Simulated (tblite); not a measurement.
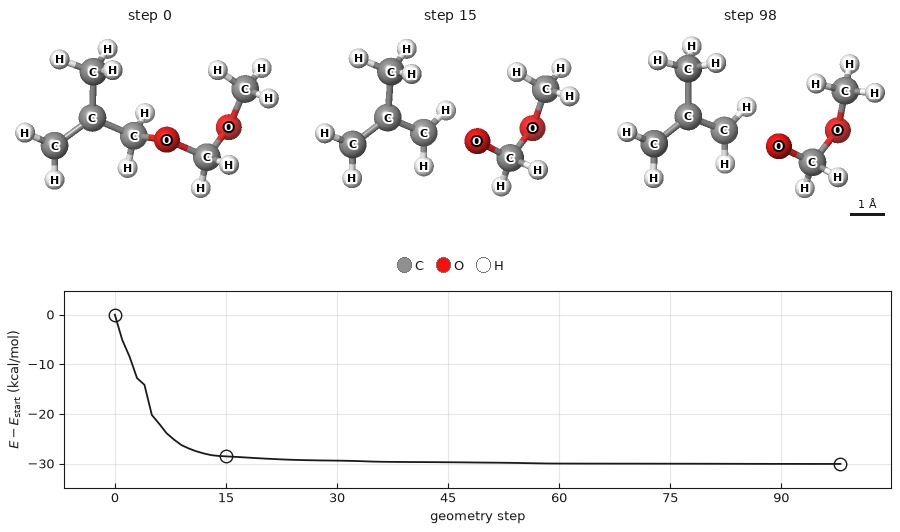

Frames of a relaxation of C$_{6}$H$_{12}$O$_{2}$ (charge −1, multiplicity 2), marked on the history of the run. The picture is a ball-and-stick view, seen at a tilt.

Theory: tblite 0.8.0, GFN2-xTB geometry optimisation, gas phase. 

Describe the path.

Answer. Over 98 geometry steps the energy falls by 30.1 kcal/mol. The largest move after the best rigid fit is that of an H atom, 0.57 Å. Largest moves by element: H 0.57 Å, O 0.45 Å, C 0.38 Å. Some distances before and after: C–O 1.439 → 2.213 Å, C–C 2.352 → 2.923 Å, C–O 1.420 → 1.293 Å, C–C 1.500 → 1.389 Å. Bonds break, among them: C–O (1.44 → 2.21 Å). Bond angles that change, for instance: C–C–H 109.8° → 120.8°, C–C–H 110.9° → 120.2°, H–C–H 108.8° → 116.9°. Among other motions, groups turn about C–O by about 25°, C–O by about 25°. The run took 0.57 s on 1 thread of Arm Neoverse V2 (shared host). From step 0 to 15: an O atom moves most (0.41 Å), energy −28.5 kcal/mol. From step 15 to 98: an H atom moves most (0.54 Å), energy −1.52 kcal/mol.

```json
{"step": "0", "E − E(0), kcal/mol": "0.00"}
{"step": "1", "E − E(0), kcal/mol": "-5.08"}
{"step": "2", "E − E(0), kcal/mol": "-8.50"}
{"step": "3", "E − E(0), kcal/mol": "-12.78"}
{"step": "4", "E − E(0), kcal/mol": "-14.13"}
{"step": "5", "E − E(0), kcal/mol": "-20.20"}
{"step": "6", "E − E(0), kcal/mol": "-22.00"}
{"step": "7", "E − E(0), kcal/mol": "-23.90"}
{"step": "8", "E − E(0), kcal/mol": "-25.17"}
{"step": "9", "E − E(0), kcal/mol": "-26.28"}
{"step": "10", "E − E(0), kcal/mol": "-26.96"}
{"step": "15", "E − E(0), kcal/mol": "-28.54"}
{"step": "19", "E − E(0), kcal/mol": "-28.88"}
{"step": "24", "E − E(0), kcal/mol": "-29.23"}
{"step": "29", "E − E(0), kcal/mol": "-29.38"}
{"step": "33", "E − E(0), kcal/mol": "-29.50"}
{"step": "38", "E − E(0), kcal/mol": "-29.66"}
{"step": "42", "E − E(0), kcal/mol": "-29.70"}
{"step": "47", "E − E(0), kcal/mol": "-29.75"}
{"step": "52", "E − E(0), kcal/mol": "-29.82"}
{"step": "56", "E − E(0), kcal/mol": "-29.92"}
{"step": "61", "E − E(0), kcal/mol": "-29.99"}
{"step": "66", "E − E(0), kcal/mol": "-30.01"}
{"step": "70", "E − E(0), kcal/mol": "-30.01"}
{"step": "75", "E − E(0), kcal/mol": "-30.02"}
{"step": "79", "E − E(0), kcal/mol": "-30.03"}
{"step": "84", "E − E(0), kcal/mol": "-30.04"}
{"step": "89", "E − E(0), kcal/mol": "-30.06"}
{"step": "93", "E − E(0), kcal/mol": "-30.06"}
{"step": "98", "E − E(0), kcal/mol": "-30.07"}
```
